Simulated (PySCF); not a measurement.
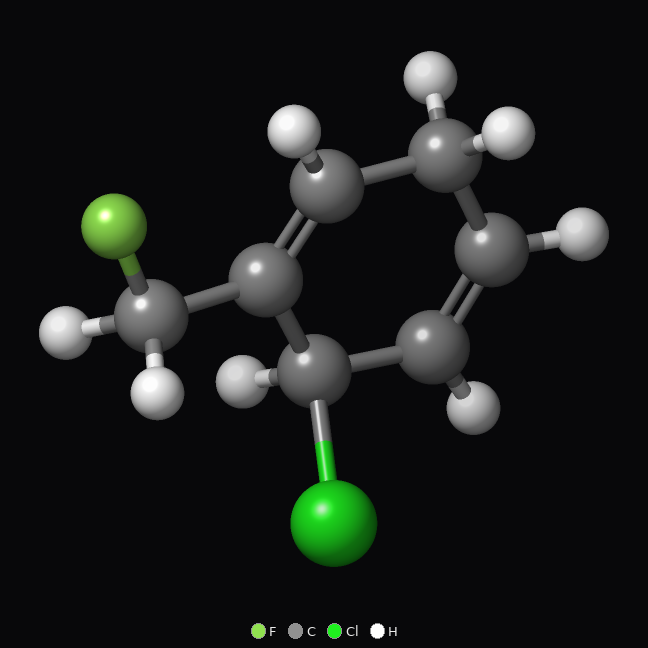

Geometry: a frame of a GFN2-xTB molecular-dynamics simulation, not a minimum. Properties computed with PBE0/pcSseg-1, gas phase (PySCF 2.14.0).

Predict the main results.

The species is C7H8ClF (`FCC1=CCC=C[C@H]1Cl`).
- dipole moment: 2.41 D
- HOMO energy (Kohn–Sham orbital): −7.44 eV
- LUMO energy (Kohn–Sham orbital): −0.90 eV
- HOMO–LUMO gap: 6.54 eV

Run time: the PBE0/pcSseg-1 NMR shielding run behind this (17 atoms in its input) took 97 s on one thread (processor not recorded).
